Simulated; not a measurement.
# States layer by layer in 1T-MnI₂ monolayer

The density of states of 1T-MnI₂ monolayer, projected onto the atoms of each layer (PBE-D3(BJ), 42 × 42 k-points in the plane). Symbols along the top name the layers, the dashed line is the valence edge. The brightest or darkest 1 % of values share one colour.

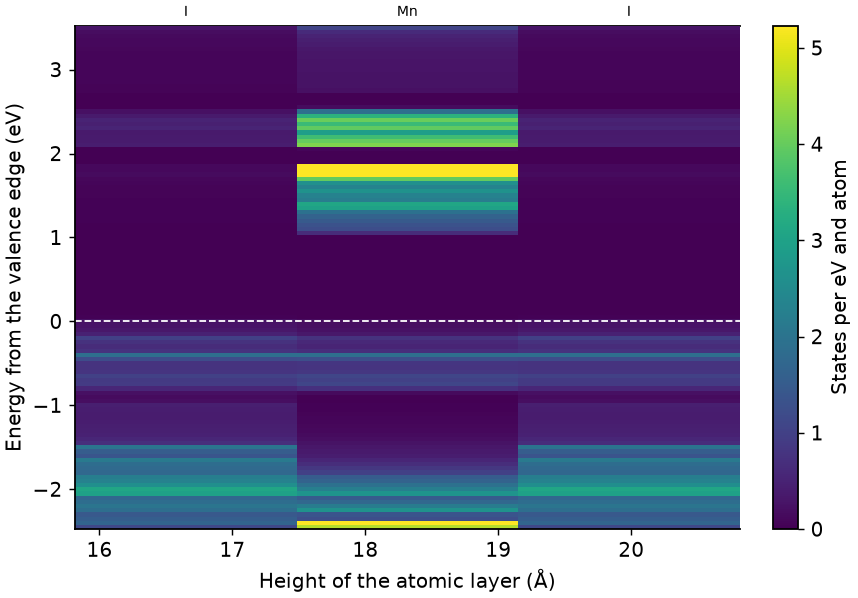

On this mesh of k-points the gap is 1.01 eV, and no layer has states in it. In the top 1 eV of the valence band the I layers at 16.6 and 20.0 Å have the most states per atom (0.69 per eV), in the lowest 1 eV of the conduction band the Mn layer at 18.3 Å (2.67). Spin–orbit coupling is left out. The sheet is a model: the run doesn't tell whether it can be made.

Unless a measurement is named, the values are calculated.

Run time: 5 min on 4 threads of Arm Neoverse V1, shared host (SCF, bands and DOS, PBE-D3(BJ), spin-polarised, MnI2, 3 atoms, k-mesh 42×42×1, cutoff 420 eV).
